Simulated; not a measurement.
**Palladium, diamond: HSE06 after PBE**

How do the levels and moments change when part of the exchange is made exact, and what does it cost? The geometry was relaxed under PBE beforehand and is kept. Exact exchange is dear, so the k-mesh is coarse, and PBE is run on the same mesh for comparison.

Method: DFT, plane waves (420 eV) with PBE-made PAW files, scalar-relativistic; functionals as named at each step.

## 1. The starting structure

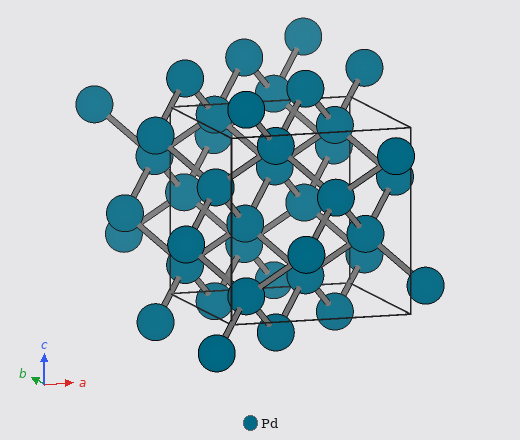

The structure, seen slightly off an axis (palladium blue). 1×2×1 conventional cells are drawn; the run uses a primitive one. Any atoms on the faces are drawn again on the opposite ones, and bonded neighbours outside are added.

Structure file:

```xyz
2
Lattice="0.0000 2.9043 2.9043 2.9043 0.0000 2.9043 2.9043 2.9043 0.0000" Properties=species:S:1:pos:R:3 pbc="T T T"
Pd    0.7261    0.7261    0.7261
Pd    5.0824    5.0824    5.0824
```

The atoms start with moments of -0.46 ×2 μB.

## 2. PBE, coarse mesh

The run with PBE.

The input, input.yaml:

```yaml
crystal:
  lattice:
    - [0.0, 2.9042521403, 2.9042521403]
    - [2.9042521403, 0.0, 2.9042521403]
    - [2.9042521403, 2.9042521403, 0.0]
  atoms:
    - { symbol: Pd, position: [0.125, 0.125, 0.125], spin: -0.458 }
    - { symbol: Pd, position: [0.875, 0.875, 0.875], spin: -0.458 }
hamiltonian:
  xc: pbe
  pseudopotentials:
    kind: paw
    paw:
      Pd: "pseudopotentials/Pd.paw"
basis:
  ecutwfc: 420
  fft_grid_basis: typed
kpoints:
  mp_grid: { grid: [5, 5, 5], shift: [0, 0, 0] }
magnetization:
  spin_polarized: true
scf:
  occupations: { method: fermi_dirac, width: 0.1 }
output:
  write_density: true
  write_potential: true
  elf: true
  volumetric_format: npy
```

Run with:

```
dft run input.yaml --threads 4 --pin off --max-ram 8192MiB --backend cpu --events-out ev --progress --plain --runs-dir out
```

What it wrote, shortened:

```text
Warning: RAYON_NUM_THREADS=4 ignored (pool sized by the plan → 4); use --threads N
[...]
Pseudopotentials: kind: paw
Pseudopotential: Pd, paw, valence charge 18, recommended cutoff 420 eV (normal), <dir>
Functional definition: PBE
[...]
Crystal: 2 atoms, lattice volume = 48.993 Å³
Basis set: ecut = 420 eV, 941 PW (Γ)
Bands: 23, of which v1, the nominal top of the filled ones, is band 18 counted from 1 (17 counted from 0)
Symmetry: 48 space group operations
Space group: Fd-3m (ITA 227), of the structure as read, at distance tolerance 3.7e-5 Å
Magnetic group: BNS 227.128 (UNI 1630), of the structure as read, at distance tolerance 3.7e-5 Å
k-points: 10 of 125
[...]
Starting moments: Σ|m| = 0.916 μB on 2 of 2 sites
[...]
SCF iter   1: F=—  HF=-13945.577124 eV  |F-HF|=—  |Δ(HF+E_count)|=         —  Δρ=6.70e-2 (↑6.24e-2 ↓6.70e-2)  dr2=1.01e1  dr2_m=9.10e-3  M=-0.831 μB ∫|m|=0.834 μB  β_m=0.30  ethr=3.10e-3  ⟨swp⟩=5.0  Hψ=1875  notcnv=0
[...]
spin-set hold released at iteration 2 (site moments show no strong build): the magnetisation degrees of freedom join the quasi-Newton model from the next iteration; the mixer history was kept
[...]
SCF iter  11: F=-13943.527806 eV  HF=-13943.527806 eV  |F-HF|=6.91e-11  |Δ(HF+E_count)|=   1.63e-9  Δρ=2.10e-7 (↑1.91e-7 ↓2.10e-7)  dr2=1.33e-11  dr2_m=1.32e-11  M=-0.500 μB ∫|m|=0.525 μB  ethr=1.29e-10  ⟨swp⟩=2.3  Hψ=927  notcnv=0
[...]
SCF converged after 11 iterations
Magnetization: -0.5004 μB (17.7498 up, 18.2502 down)
Absolute magnetization: 0.5251 μB (∫|ρ↑−ρ↓|, with the PAW one-centre terms)
Spin contamination: 0.0010 ħ² per cell (⟨S²⟩ above its minimum at these occupations)
Per-site moments (μB) at R_I (Å): [(-0.2455505827578458, 1.0375019046542397), (-0.24555058275784566, 1.0375019046542397)]
Free energy (F): -13943.527806 eV
[...]
E sigma→0 (E₀):  -13943.450511 eV
Entropy (-TS):   -0.154590 eV (-77.295 meV/atom)
Fermi energy:    10.040739 eV
[...]
--- Band table (eV; the first three rows and the last of 20) ---
  k-point 0 ↑: bands = ["-73.7953", "-73.6780", "-39.6278", "-39.6278", "-39.6278", "-39.3388", "-39.3388", "-39.3388", "5.5199", "6.7883", "6.7883", "6.9208", "6.9208", "6.9208", "8.7852", "8.7852", "8.7852", "9.9207", "9.9207", "21.5492", "21.5492", "21.5492", "22.0016"]
[...]
```

It took 0.78 s on 4 threads of Arm Neoverse V1, shared host; peak memory 0.27 GiB.

The maps below are laid out on this run's own conventional cell (a, b, c = 5.809, 5.809, 5.809 Å).

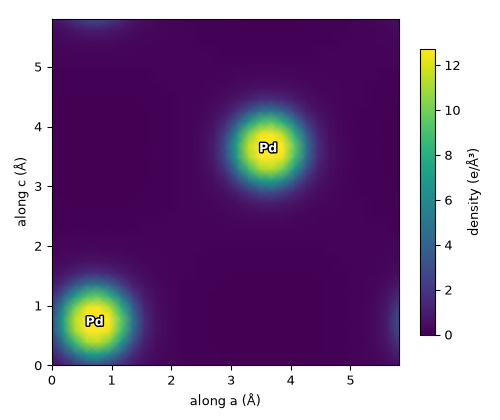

Density in a lattice plane of the grid's cell (edges 5.81 and 5.81 Å, at 0.125 of the third edge), which holds Pd. Only atoms in the plane are labelled. It is the smooth density of the valence electrons, not physical close to the nuclei.

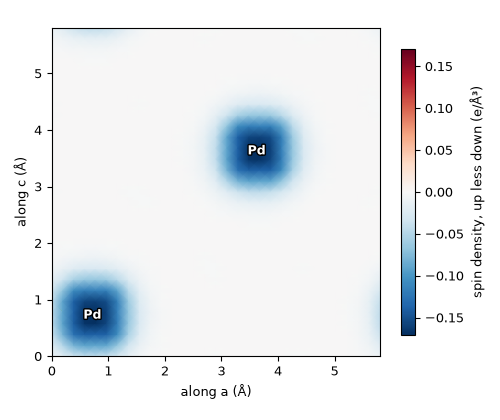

Spin density in a lattice plane of the grid's cell (edges 5.81 and 5.81 Å, at 0.125 of the third edge), which holds Pd.

## 3. HSE06 on the coarse mesh

The run with HSE06.

input.yaml: that of step 2 with these lines changed.

```diff
@@ -9,3 +9,3 @@
 hamiltonian:
-  xc: pbe
+  xc: hse06
   pseudopotentials:
@@ -23,6 +23 @@
   occupations: { method: fermi_dirac, width: 0.1 }
-output:
-  write_density: true
-  write_potential: true
-  elf: true
-  volumetric_format: npy
```

Run with:

```
dft run input.yaml --threads 4 --pin off --max-ram 8192MiB --backend cpu --events-out ev --progress --plain --runs-dir out
```

What it wrote, shortened:

```text
Warning: RAYON_NUM_THREADS=4 ignored (pool sized by the plan → 4); use --threads N
[...]
[... 2 set-up lines as earlier in the session ...]
Functional definition: HSE06
[...]
Crystal: 2 atoms, lattice volume = 48.993 Å³
Basis set: ecut = 420 eV, 941 PW (Γ)
Bands: 23, of which v1, the nominal top of the filled ones, is band 18 counted from 1 (17 counted from 0)
[... 2 set-up lines as earlier in the session ...]
Magnetic group: BNS 227.128 (UNI 1630), of the structure as read, at distance tolerance 3.7e-5 Å
k-points: 10 of 125
[...]
Starting moments: Σ|m| = 0.916 μB on 2 of 2 sites
[...]
hybrid SCF converged: 2 outer / 11 inner (+16 warm-up), last move |dexx| = 4.72e-5 eV, tail = 5.82e-7 eV
Magnetization: -0.9441 μB (17.5279 up, 18.4721 down)
Absolute magnetization: 1.1298 μB (∫|ρ↑−ρ↓|, with the PAW one-centre terms)
Spin contamination: 0.0173 ħ² per cell (⟨S²⟩ above its minimum at these occupations)
Per-site moments (μB) at R_I (Å): [(-0.5032347693953958, 1.0375019046542397), (-0.5032347693953958, 1.0375019046542397)]
Free energy (F): -13948.207704 eV
Frozen-core exchange: fock
[...]
E sigma→0 (E₀):  -13948.167654 eV
Entropy (-TS):   -0.080101 eV (-40.051 meV/atom)
Fermi energy:    9.736288 eV
[...]
--- Band table (eV; the first three rows and the last of 20) ---
  k-point 0 ↑: bands = ["-78.3799", "-78.2421", "-42.8675", "-42.8675", "-42.8675", "-42.5159", "-42.5159", "-42.5159", "4.9153", "5.6750", "5.6750", "6.0698", "6.0698", "6.0698", "8.3002", "8.3002", "8.3002", "9.2058", "9.2058", "22.4667"]
[...]
  guard bands above this table: 3 of the run's 23 bands. The solve was not asked for them (output.publish_guard_bands: true or output.eigenvalues: true publishes all)
```

Run time: 8.9 s. Hardware: 4 threads of Arm Neoverse V1, shared host; peak memory 0.76 GiB.

## 4. Side by side

```
functional               gap on the mesh  Fermi energy (eV)                         magnetic state  SCF cycles  exchange loops  CPU time
       PBE  none (levels filled in part)             10.041  ferromagnetic, up to 0.25 μB per atom          11               -     2.2 s
     HSE06  none (levels filled in part)              9.736  ferromagnetic, up to 0.50 μB per atom          27               2      30 s
```

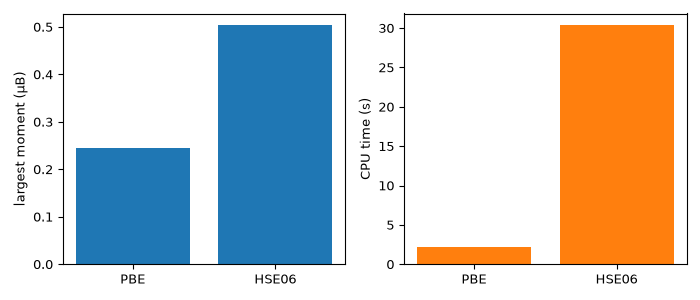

Largest moment and CPU time by functional.

## 5. Outcome

| quantity | value |
| --- | --- |
| PBE: gap | none (levels filled in part) |
| PBE: magnetic state | ferromagnetic, up to 0.25 μB per atom |
| HSE06: gap | none (levels filled in part) |
| HSE06: magnetic state | ferromagnetic, up to 0.50 μB per atom |
| HSE06: SCF cycles, exchange loops | 27, 2 |
| HSE06: CPU time over that of PBE | 13 |

What this shows: Both PBE and HSE06 leave levels filled in part. Moments change from 0.25 μB to 0.50 μB at most; exact exchange favours larger moments in itinerant magnets. HSE06 cost 13 times the CPU time of PBE. HSE06 needed 2 outer loops of the exchange operator. The total energies in the logs cannot be compared from one functional to another.
